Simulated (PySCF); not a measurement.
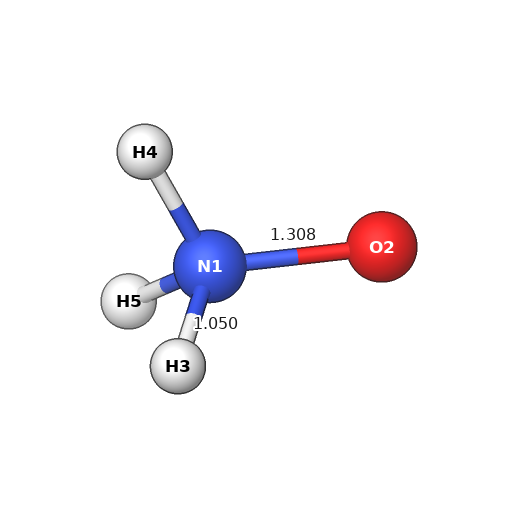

The numbers beside the sticks are distances in Å. Sticks don't show bond order. Computed geometry: PBE0-D3(BJ)/def2-SVP optimisation. No frequency run is at hand to confirm it as a minimum.

Q: Which of the marked bonds are single, double, triple or aromatic?

A: N1–O2 single; N1–H3 single. This is one Lewis structure.

Q: Give the structure as SMILES.

A: [NH3+][O-]

The PBE0-D3(BJ)/def2-SVP geometry optimisation behind this (5 atoms in its input) took 3 s of wall time on one thread (processor not recorded).
